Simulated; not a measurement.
How methods differ on C3H9Sb (trimethylantimony)

The species is C3H9Sb (13 atoms), meant as a singlet with charge 0. SMILES: `C[Sb](C)C`. Geometry: relaxed at PBE0-D4/def2-TZVP.

Each level gives the electronic atomisation energy (eV). The values are calculated. Electronic energies at fixed atoms, without zero-point motion or spin-orbit coupling.

| level | kind | program | value (eV) | CPU time (all runs) |
| --- | --- | --- | --- | --- |
| PBE/def2-SVP (core potential) | GGA | unnamed code | 47.71 | 7.4 s |
| revPBE/def2-SVP (core potential) | GGA | unnamed code | 46.28 | 7.4 s |
| B3LYP/def2-SVP (core potential) | global hybrid | unnamed code | 47.01 | 8.9 s |
| r2SCAN0/def2-SVP (core potential) | hybrid meta-GGA | unnamed code | 46.83 | 14 s |
| CAM-B3LYP/def2-SVP (core potential) | range-separated hybrid | unnamed code | 47.27 | 10 s |
| HSE06/def2-SVP (core potential) | range-separated hybrid | unnamed code | 47.29 | 9.6 s |
| wB97M-V/def2-SVP (core potential) | range-separated hybrid | unnamed code | 47.77 | 52 s |
| RPA@PBE/def2-SVP (core potential) | RPA | unnamed code | 43.84 | 15 s |

The values span 43.84 to 47.77 eV. CPU times are rough (shared hosts): they show what a rung costs within a factor of a few.

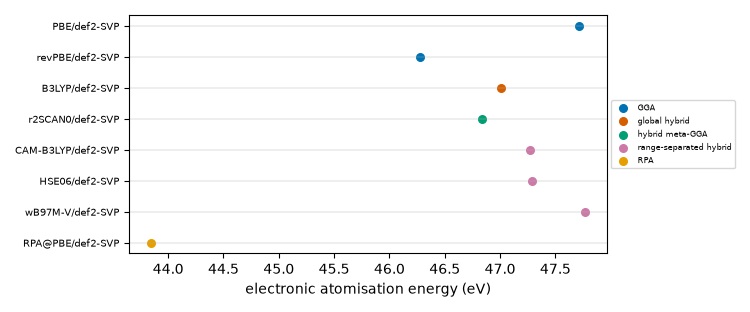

The values of the table, level by level.

Hardware used for the timed runs behind this: one thread of Intel Xeon 6975P-C (Granite Rapids). The machines were shared with other jobs. The program was a development build.
